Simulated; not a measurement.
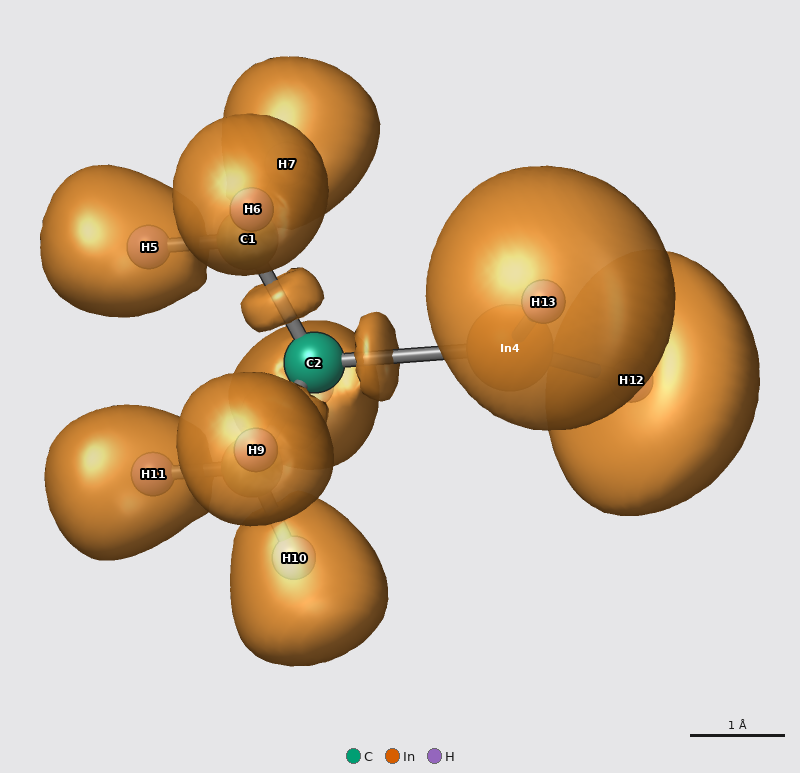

C$_{3}$H$_{9}$In. Isosurface of the ELF at 0.8 (orange), seen at a tilt. Core shells and regions of very low density are left out.

Geometry: PBE0-D4/def2-TZVP; core potentials replace the inner electrons of In.

These are results of an electronic-structure code, RKS PBE0-D4/def2-TZVPP, not measurements.

The calculation's input:

```
crystal:
  periodic: [false, false, false]
  atoms:
    - {symbol: C, position_ang: [0.294099, 0.706879, -1.273658]}
    - {symbol: C, position_ang: [-0.296367, -0.269066, -0.264609]}
    - {symbol: C, position_ang: [-1.214813, 0.448348, 0.716981]}
    - {symbol: In, position_ang: [1.284006, -1.318647, 0.811273]}
    - {symbol: H, position_ang: [-0.499941, 1.251815, -1.801605]}
    - {symbol: H, position_ang: [0.925542, 1.458092, -0.788224]}
    - {symbol: H, position_ang: [0.901800, 0.209145, -2.035109]}
    - {symbol: H, position_ang: [-0.875474, -1.027290, -0.800332]}
    - {symbol: H, position_ang: [-0.671324, 1.187426, 1.314799]}
    - {symbol: H, position_ang: [-1.709152, -0.238142, 1.410816]}
    - {symbol: H, position_ang: [-2.006571, 0.992353, 0.184733]}
    - {symbol: H, position_ang: [1.427451, -3.044481, 0.846054]}
    - {symbol: H, position_ang: [2.440734, -0.356431, 1.678893]}
basis:
  gaussian: {orbitals: def2-TZVPP}
hamiltonian: {xc: pbe0, dispersion: d4}
output: {orbitals: {seedname: orbitals}}
```

Launched as:

```sh
dft run in.yaml --threads 2 --pin off --events-out ev --progress --plain --max-ram 32768MiB --backend cpu
```

> Identify the bonds, lone pairs and shells in this picture.

At this value the surface marks out two regions between bonded C–C atoms (shared pairs), nine regions around hydrogen nuclei and one lobe of the valence shell of C pointing towards In (polar bonds).

Values along some short contacts:
C–C (1.52 Å): the ELF peaks at about 0.95 between the atoms, as expected for a covalent bond. C–In (2.18 Å): the ELF peaks at about 0.90 in the valence shell of C, 0.7 Å from its nucleus, and drops to about 0.20 between the two atoms.

The PBE0-D4/def2-TZVPP single point behind this (13 atoms in its input) took 7 s of wall time on 2 threads (processor not recorded). The program was a development build.
